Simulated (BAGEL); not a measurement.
# [PH4]+ (phosphonium): HF/6-31G(d) (DC, density fitting with AutoAux, Cartesian functions)

What is the energy change on altering one bond length of [PH4]+ (phosphonium) at HF/6-31G* (DC, density fitting with AutoAux, Cartesian functions)? 

The results are computed with BAGEL 1.2.2.

5 further runs of the same task are left out: 5 set aside as unsound or not needed.

## Step 1: The system as given

[PH4]+ has 5 atoms, charge +1, and is taken as a singlet. As SMILES, `[PH4+]`. The shape is that of a GFN2-xTB optimisation.

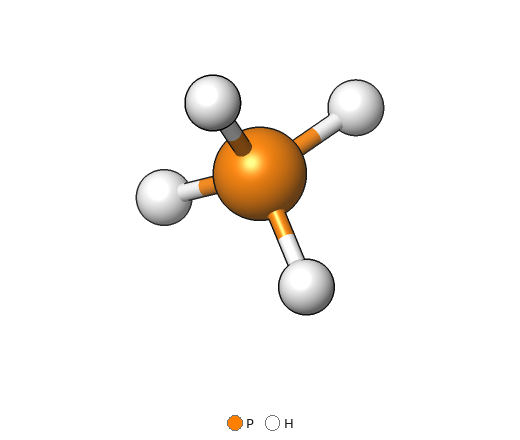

Viewed from a chosen angle; phosphorus orange, hydrogen white.

## Step 2: A single-point energy at HF/6-31G(d) (DC, density fitting with AutoAux, Cartesian functions)

input.json reads:

```json
{ "bagel" : [

{
  "title" : "molecule",
  "basis" : "6-31gs.json",
  "df_basis" : "6-31gs-autoaux.json",
  "angstrom" : "true",
  "cartesian" : "true",
  "geometry" : [
    { "atom" : "P", "xyz" : [   -0.000020,    0.000000,    0.000050 ] },
    { "atom" : "H", "xyz" : [    1.357460,   -0.061330,    0.210450 ] },
    { "atom" : "H", "xyz" : [   -0.617320,   -1.016050,    0.691010 ] },
    { "atom" : "H", "xyz" : [   -0.261860,   -0.133750,   -1.343340 ] },
    { "atom" : "H", "xyz" : [   -0.478250,    1.211140,    0.441830 ] }
  ]
},
{
  "title" : "hf",
  "charge" : 1
},
{
  "title" : "dhf",
  "charge" : 1,
  "gaunt" : "false",
  "breit" : "false",
  "maxiter" : 60
}

]}
```

The basis set 6-31G* is read from a file made from the Basis Set Exchange's data (not shown).

On the command line:

```bash
BAGEL_NUM_THREADS=1 BAGEL input.json > input.out
```

Log:

```text
* using 1 threads per process

  ===============================================================
  ===============================================================

  Cartesian basis functions are used
  *** Geometry ***

  { "atom" : "P", "xyz" : [     -0.000038,      0.000000,      0.000094 ] },
  { "atom" : "H", "xyz" : [      2.565228,     -0.115897,      0.397693 ] },
  { "atom" : "H", "xyz" : [     -1.166566,     -1.920056,      1.305820 ] },
  { "atom" : "H", "xyz" : [     -0.494844,     -0.252751,     -2.538545 ] },
  { "atom" : "H", "xyz" : [     -0.903762,      2.288723,      0.834938 ] },

  Number of auxiliary basis functions:      222

  Since a DF basis is specified, we compute 2- and 3-index integrals:
    o Being stored without compression. Storage requirement is 0.001 GB

  Number of basis functions:       27
  Number of electrons      :       19

    * METHOD: MOLECULE                             0.02

  *** RHF ***

  === Nuclear Repulsion ===
    24.5037951433

      * DIIS with orbital gradients will be used.

  === RHF iteration (6-31gs.json) ===
      0       -335.31520334          0.10460700           0.00
      1       -342.05598740          0.08196293           0.00
      2       -342.72607414          0.01802948           0.00
      3       -342.76192988          0.00151494           0.00
      4       -342.76222881          0.00031186           0.00
      5       -342.76224148          0.00002255           0.00
      6       -342.76224162          0.00000563           0.00
      7       -342.76224162          0.00000013           0.00
      8       -342.76224162          0.00000001           0.00
    * SCF iteration converged.

    * Permanent dipole moment:
           (    0.000037,     0.000018,    -0.000017) a.u.

    * METHOD: HF                                   0.02

  *** Geometry (Relativistic) ***

  *** Dirac HF ***

  === Nuclear Repulsion ===
    24.5037951433

      * DIIS with orbital gradients will be used.

  === Dirac RHF iteration (6-31gs.json, RKB) ===
imaginary part of energy is nonzero!! Perhaps Fock is not Hermite for some reasons -3.101937462e-11
      0       -343.59227670          0.00050442           0.16
imaginary part of energy is nonzero!! Perhaps Fock is not Hermite for some reasons 5.199071641e-11
      1       -343.59226877          0.00000785           0.16
imaginary part of energy is nonzero!! Perhaps Fock is not Hermite for some reasons 2.934995106e-11
      2       -343.59226899          0.00000203           0.16
imaginary part of energy is nonzero!! Perhaps Fock is not Hermite for some reasons -1.428600402e-11
      3       -343.59226902          0.00000050           0.16
imaginary part of energy is nonzero!! Perhaps Fock is not Hermite for some reasons -3.231579533e-11
      4       -343.59226902          0.00000009           0.17
imaginary part of energy is nonzero!! Perhaps Fock is not Hermite for some reasons 6.611423454e-11
      5       -343.59226902          0.00000001           0.16
imaginary part of energy is nonzero!! Perhaps Fock is not Hermite for some reasons 4.002508284e-12
      6       -343.59226902          0.00000000           0.16
    * SCF iteration converged.

    * Permanent dipole moment: Dirac Hartree-Fock
           (    0.000037,     0.000018,    -0.000017) a.u.

    * METHOD: DHF                                  1.35

  ===============================================================
```

Run time: 1.7 s. Hardware: 1 thread of Intel Xeon 6975P-C (Granite Rapids), shared host; peak memory 0.09 GiB.

## Step 3: The distorted shape, same level

input.json reads:

```json
{ "bagel" : [

{
  "title" : "molecule",
  "basis" : "6-31gs.json",
  "df_basis" : "6-31gs-autoaux.json",
  "angstrom" : true,
  "cartesian" : true,
  "geometry" : [
    { "atom" : "P", "xyz" : [    0.130903,    0.066877,    0.671761 ] },
    { "atom" : "H", "xyz" : [    1.488383,    0.005547,    0.882161 ] },
    { "atom" : "H", "xyz" : [   -0.486397,   -0.949173,    1.362721 ] },
    { "atom" : "H", "xyz" : [   -0.261860,   -0.133750,   -1.343340 ] },
    { "atom" : "H", "xyz" : [   -0.347327,    1.278017,    1.113541 ] }
  ]
},
{ "title" : "hf", "charge" : 1 },
{ "title" : "dhf", "charge" : 1, "gaunt" : false, "breit" : false, "maxiter" : 60 }

]}
```

The basis set 6-31G* is read from a file made from the Basis Set Exchange's data (not shown).

On the command line:

```bash
BAGEL_NUM_THREADS=1 BAGEL input.json > input.out
```

Log:

```text
* using 1 threads per process

  ===============================================================
  ===============================================================

  Cartesian basis functions are used
  *** Geometry ***

  { "atom" : "P", "xyz" : [      0.247371,      0.126379,      1.269444 ] },
  { "atom" : "H", "xyz" : [      2.812636,      0.010482,      1.667043 ] },
  { "atom" : "H", "xyz" : [     -0.919157,     -1.793677,      2.575169 ] },
  { "atom" : "H", "xyz" : [     -0.494844,     -0.252751,     -2.538545 ] },
  { "atom" : "H", "xyz" : [     -0.656353,      2.415102,      2.104288 ] },

  Number of auxiliary basis functions:      222

  Since a DF basis is specified, we compute 2- and 3-index integrals:
    o Being stored without compression. Storage requirement is 0.001 GB

  Number of basis functions:       27
  Number of electrons      :       19

    * METHOD: MOLECULE                             0.02

  *** RHF ***

  === Nuclear Repulsion ===
    22.4327719434

      * DIIS with orbital gradients will be used.

  === RHF iteration (6-31gs.json) ===
      0       -335.21419848          0.09825787           0.00
      1       -341.52727697          0.10023594           0.00
      2       -342.54527873          0.03401950           0.00
      3       -342.66488626          0.00588195           0.00
      4       -342.66927427          0.00077016           0.00
      5       -342.66934785          0.00012785           0.00
      6       -342.66934972          0.00001093           0.00
      7       -342.66934974          0.00000191           0.00
      8       -342.66934974          0.00000022           0.00
      9       -342.66934974          0.00000004           0.00
     10       -342.66934974          0.00000001           0.00
    * SCF iteration converged.

    * Permanent dipole moment:
           (    0.055343,     0.028268,     0.284067) a.u.

    * METHOD: HF                                   0.03

  *** Geometry (Relativistic) ***

  *** Dirac HF ***

  === Nuclear Repulsion ===
    22.4327719434

      * DIIS with orbital gradients will be used.

  === Dirac RHF iteration (6-31gs.json, RKB) ===
imaginary part of energy is nonzero!! Perhaps Fock is not Hermite for some reasons -7.802550041e-12
      0       -343.49927630          0.00050480           0.16
imaginary part of energy is nonzero!! Perhaps Fock is not Hermite for some reasons -2.270706125e-11
      1       -343.49926966          0.00001168           0.16
imaginary part of energy is nonzero!! Perhaps Fock is not Hermite for some reasons -1.07732033e-11
      2       -343.49927009          0.00000287           0.16
imaginary part of energy is nonzero!! Perhaps Fock is not Hermite for some reasons -2.043655518e-11
      3       -343.49927013          0.00000122           0.16
imaginary part of energy is nonzero!! Perhaps Fock is not Hermite for some reasons -6.115330018e-11
      4       -343.49927014          0.00000017           0.17
imaginary part of energy is nonzero!! Perhaps Fock is not Hermite for some reasons -1.322290476e-11
      5       -343.49927014          0.00000003           0.16
imaginary part of energy is nonzero!! Perhaps Fock is not Hermite for some reasons -4.736879477e-12
      6       -343.49927014          0.00000000           0.16
    * SCF iteration converged.

    * Permanent dipole moment: Dirac Hartree-Fock
           (    0.055332,     0.028262,     0.284012) a.u.

    * METHOD: DHF                                  1.36

  ===============================================================
```

Run time: 1.7 s. Hardware: 1 thread of Intel Xeon 6975P-C (Granite Rapids), shared host; peak memory 0.089 GiB.

## Step 4: Summary of results

Level: HF/6-31G* (DC, density fitting with AutoAux, Cartesian functions).

| quantity | value |
| --- | --- |
| first shape: total energy | -343.59227 Eh |
| distorted shape: total energy | -343.49927 Eh |
| energy change with the P1–H4 bond stretched from 1.375 to 2.063 Å | 2.531 eV |

With the P1–H4 bond stretched from 1.375 to 2.063 Å the energy rises by 2.53 eV (58 kcal/mol). The first shape isn't relaxed at this level, so the change isn't measured from a minimum.
